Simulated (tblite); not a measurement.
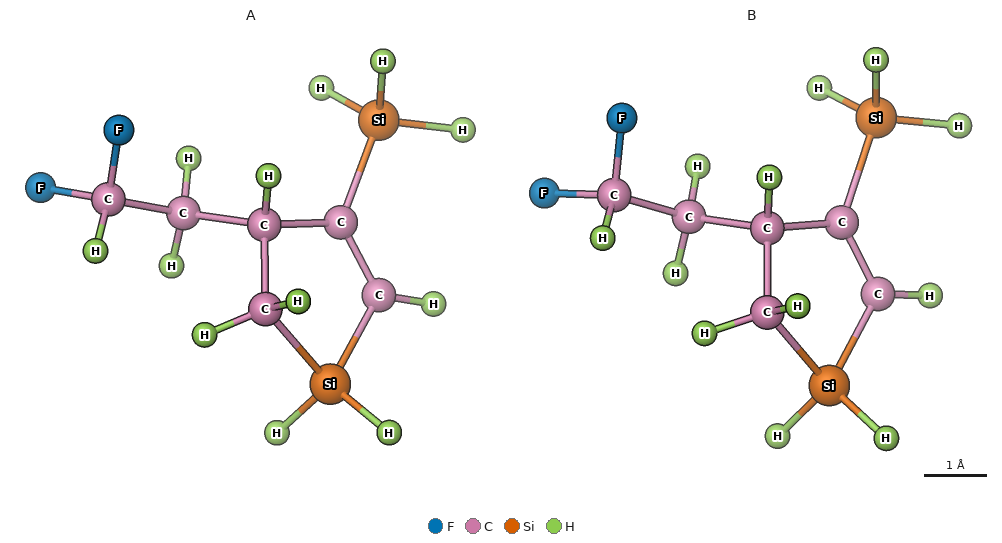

Two geometries of C6H12F2Si2, drawn at one scale. One is the start of a relaxation, the other its converged end. Style: ball-and-stick. Shown at a tilt.

All numbers below come from GFN2-xTB geometry optimisation, gas phase (tblite 0.8.0). 

Which one is relaxed?

Structure B is the relaxed one. Over 73 geometry steps the energy falls by 0.169 eV. An F atom moves most after the best rigid fit: 0.32 Å. Largest moves by element: F 0.32 Å, H 0.26 Å, C 0.11 Å, Si 0.08 Å. Near-neighbour distances that change, for instance: H–Si 1.490 → 1.463 Å, C–C 1.540 → 1.513 Å, C–Si 1.864 → 1.888 Å, C–Si 1.852 → 1.876 Å. Among the angles between lasting bonds that change: Si–C–H 120.3° → 126.1°, C–C–H 126.7° → 121.0°, H–Si–H 115.7° → 110.2°. Cost: 2.8 s on 1 thread of Intel(R) Xeon(R) Processor @ 2.50GHz, with other jobs on the host.
